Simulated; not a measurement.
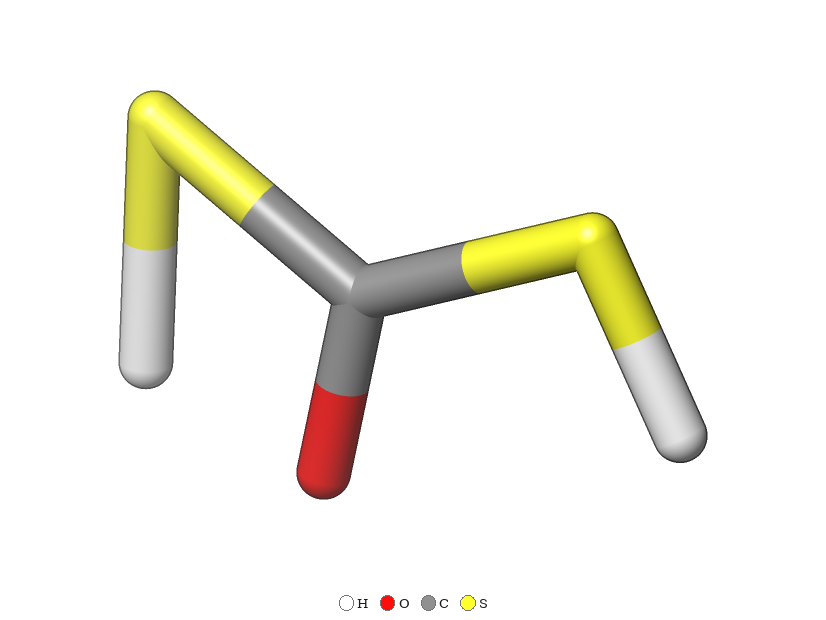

The picture shows the input geometry.

Input:

```yaml
crystal:
  periodic: [false, false, false]
  atoms:
    - {symbol: H, position_ang: [1.181247, -0.398855, -1.140620]}
    - {symbol: O, position_ang: [0.126839, -0.981188, -0.567482]}
    - {symbol: C, position_ang: [0.107821, 0.154710, -0.013463]}
    - {symbol: S, position_ang: [-1.066304, 0.632816, 1.159016]}
    - {symbol: S, position_ang: [1.377876, 1.130355, -0.573770]}
    - {symbol: H, position_ang: [-1.727380, -0.537838, 1.136318]}
basis:
  gaussian: {orbitals: pcseg-2}
hamiltonian: {xc: hf}
relax: {f_tol: 0.01, max_steps: 60, escape_saddle: true}
```

Command:

```sh
dft run in.yaml --threads 2 --pin off --events-out ev --progress --plain --max-ram 4352MiB
```

Result:

```
Error: invalid value for `relax.escape_saddle`: a Gaussian basis doesn't support `true`; leave it out, and run phonons on the result
```

The program refused the input.

The run behind this (6 atoms in its input) lasted 0.05 s of wall time on 2 threads of Intel Xeon Platinum 8488C. The host was shared with other jobs. The program was a development build.
